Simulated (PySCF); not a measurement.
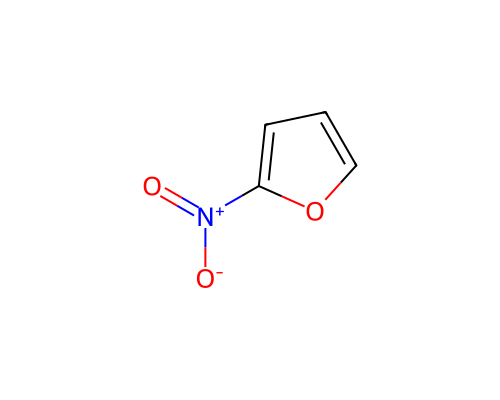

The drawing above gives the connectivity. The geometry was computed by an optimisation with PBE0-D3(BJ)/def2-SVP. No frequency run is at hand to confirm it as a minimum.

Describe the 3D structure.

Formula C4H3NO3. SMILES: `O=[N+]([O-])c1ccco1`. Independent rings (smallest set): 1 of 5 members, 1 of them aromatic. The point group is Cs. All atoms lie on one plane. Coordination: 1 N trigonal planar; 4 C trigonal planar; 1 O bent.

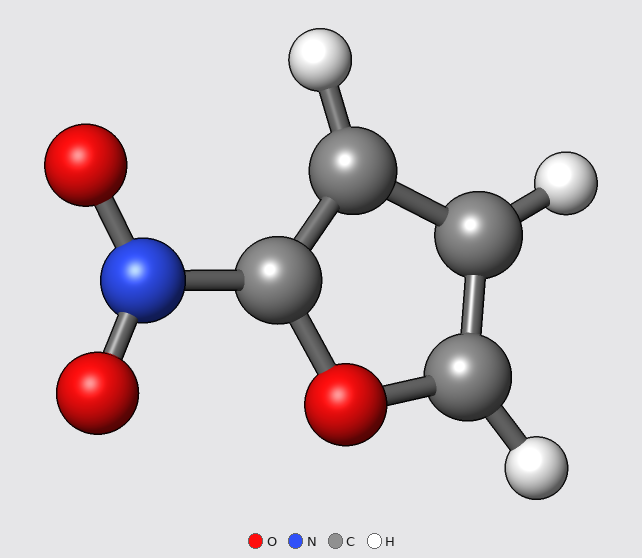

Timing: the PBE0-D3(BJ)/def2-SVP geometry optimisation behind this (11 atoms in its input) took 80 s of wall time on one thread of AMD EPYC 7R43, with a peak memory of 0.53 GiB. The host was shared with other jobs, which can slow a run.
